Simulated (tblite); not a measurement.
# Energy and gradient calculation, with input and output: Si$_{3}$H$_{6}$

System: Si$_{3}$H$_{6}$, multiplicity 3, SMILES [SiH2]1[SiH2][SiH2]1.
Method: GFN2-xTB, U-SCC (tblite 0.8.0).

The geometry is that of the parent species in another charge or spin state. The geometry comes from this level: PBE0-D4/def2-TZVP.

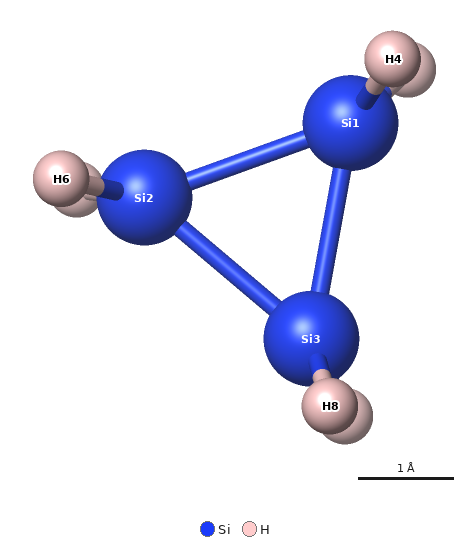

The structure as given in the input (ball-and-stick view, seen on its broad side; atoms are numbered from 1 in the order of the input). Bond lengths as drawn: H–Si 1.48 Å and Si–Si 2.33 Å.

The input (xtb_job.py):
```python
import json
import numpy as np
from tblite.interface import Calculator

symbols = ["Si", "Si", "Si", "H", "H", "H", "H", "H", "H"]
numbers = np.array([14, 14, 14, 1, 1, 1, 1, 1, 1])
positions = np.array([
    [-1.199300, -0.172100, -0.584000],
    [0.903000, 0.831000, -0.550500],
    [0.296900, -0.660200, 1.133600],
    [-1.471300, -1.214000, -1.604800],
    [-2.386800, 0.661400, -0.273000],
    [1.910400, 0.400500, -1.551100],
    [0.993300, 2.274300, -0.218200],
    [0.935100, -1.999400, 1.160100],
    [0.018700, -0.121600, 2.487900],
]) / 0.52917721  # angstrom to bohr

xtb = Calculator("GFN2-xTB", numbers, positions, charge=0, uhf=2)
xtb.set("accuracy", 0.1)
xtb.add("spin-polarization", 1.0)
sp = xtb.singlepoint()

print(f"Total energy: {sp.get('energy'):.8f} Eh")
eps = np.atleast_2d(sp.get("orbital-energies")) * 27.211386
occ = np.atleast_2d(sp.get("orbital-occupations"))
filled = occ.sum(axis=0) if eps.shape[0] == 1 else occ[0]
homo = np.nonzero(filled > 0.5)[0].max()
print(f"HOMO {eps[0, homo]:.4f} eV")
if homo + 1 < eps.shape[1]:
    print(f"LUMO {eps[0, homo + 1]:.4f} eV, gap {eps[0, homo + 1] - eps[0, homo]:.4f} eV")
mu = sp.get("dipole") * 2.541746
print(f"dipole: {np.linalg.norm(mu):.4f} D, components " + " ".join(f"{c:.4f}" for c in mu))
q = sp.get("charges")
g = sp.get("gradient")
print("atom     charge      dE/dx        dE/dy        dE/dz   (Eh/bohr)")
for i, s in enumerate(symbols):
    print(f"{s:<2}{i + 1:<3} {q[i]:9.4f} {g[i, 0]:12.7f} {g[i, 1]:12.7f} {g[i, 2]:12.7f}")
print(f"gradient norm {np.linalg.norm(g):.6f} Eh/bohr")
out = {k: np.asarray(sp.get(k)).tolist() for k in ("energy", "gradient", "charges", "dipole", "orbital-energies", "orbital-occupations")}
out.update(symbols=symbols, positions=(positions * 0.529177210903).tolist())
json.dump(out, open("results.json", "w"))
```

Hardware: 1 thread of Intel Xeon @ 2.70GHz, 189 GiB of memory available, shared host.

Launch command:
```bash
python xtb_job.py
```

Output:
```
------------------------------------------------------------
  cycle        total energy    energy error   density error
------------------------------------------------------------
      1     -7.998827926909  -8.0644731E+00   2.1360625E-01
      2     -8.033264185071  -3.4436258E-02   1.4015429E-01
      3     -8.033687376564  -4.2319149E-04   1.7478492E-02
      4     -8.034054346777  -3.6697021E-04   1.2294168E-02
      5     -8.033980343949   7.4002828E-05   1.3985759E-02
      6     -8.034132854855  -1.5251091E-04   3.2164674E-03
      7     -8.034136121976  -3.2671212E-06   1.3902027E-03
      8     -8.034131808528   4.3134475E-06   2.2439831E-03
      9     -8.034136297998  -4.4894698E-06   1.2140127E-03
     10     -8.034136048554   2.4944369E-07   1.3757107E-03
     11     -8.034136516001  -4.6744692E-07   1.0735234E-03
     12     -8.034137215970  -6.9996892E-07   6.6781281E-05
     13     -8.034137217979  -2.0089601E-09   2.3451941E-05
     14     -8.034137218061  -8.1589846E-11   4.7866751E-06
     15     -8.034137218062  -1.0373924E-12   5.1822754E-06
     16     -8.034137218056   6.0662586E-12   5.7529718E-06
     17     -8.034137218066  -1.0476953E-11   3.8362762E-06
     18     -8.034137218073  -7.1107564E-12   1.7700826E-06
------------------------------------------------------------

 total:                                   0.011 sec
Total energy: -8.03413722 Eh
HOMO -5.7938 eV
LUMO -5.5702 eV, gap 0.2236 eV
dipole: 0.0043 D, components 0.0011 -0.0033 -0.0024
atom     charge      dE/dx        dE/dy        dE/dz   (Eh/bohr)
Si1      0.2395    0.0364806    0.0052282    0.0177536
Si2      0.2394   -0.0274410   -0.0252723    0.0166650
Si3      0.2394   -0.0090380    0.0199959   -0.0344600
H 4     -0.1197   -0.0005959   -0.0070406   -0.0064483
H 5     -0.1197   -0.0069340    0.0059668    0.0027892
H 6     -0.1196    0.0060127   -0.0038686   -0.0063348
H 7     -0.1198   -0.0003489    0.0091103    0.0029051
H 8     -0.1196    0.0041119   -0.0085725   -0.0010238
H 9     -0.1198   -0.0022474    0.0044528    0.0081539
gradient norm 0.074568 Eh/bohr
```

Key numbers:

- outcome: converged
- total energy: −8.034137 hartree
- basis functions: 33
- largest force: 2.104 eV/Å
- dipole moment: 0.00 D
- peak memory: 0.068 GiB

Time and hardware: the tblite run behind this (9 atoms in its input) took 0.18 s on one thread of Intel Xeon at 2.7 GHz. The machine was shared with other jobs, which can slow a run.
